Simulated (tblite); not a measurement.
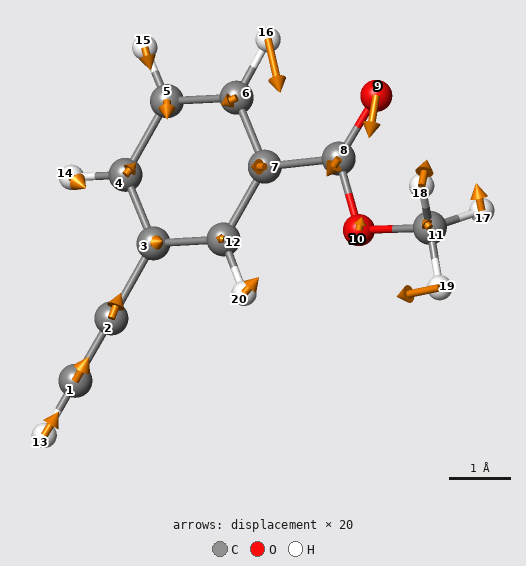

A relaxation of C₁₀H₈O₂. The starting structure is drawn; orange arrows show the displacements, magnified 20 times. The two geometries are superimposed by the best rigid fit.

The picture is a ball-and-stick view, seen at a tilt.

Computed with GFN2-xTB geometry optimisation, gas phase (tblite). 

Q: Describe the change and its energy.

A: After 18 geometry steps the energy has fallen by 2.13 kcal/mol. H16 moves most after the best rigid fit: 0.050 Å. Largest moves by element: H 0.050 Å, O 0.037 Å, C 0.024 Å. Some distances before and after: C4–C5 1.408 → 1.383 Å, C6–H16 1.098 → 1.079 Å, C5–C6 1.401 → 1.383 Å, C3–C12 1.411 → 1.393 Å. Among the angles between lasting bonds that change: C5–C6–H16 118.4° → 121.4°, C7–C6–H16 121.1° → 118.5°, H18–C11–H19 108.5° → 110.6°. Cost: 0.19 s on 2 threads of AMD EPYC 7B13 (shared host).
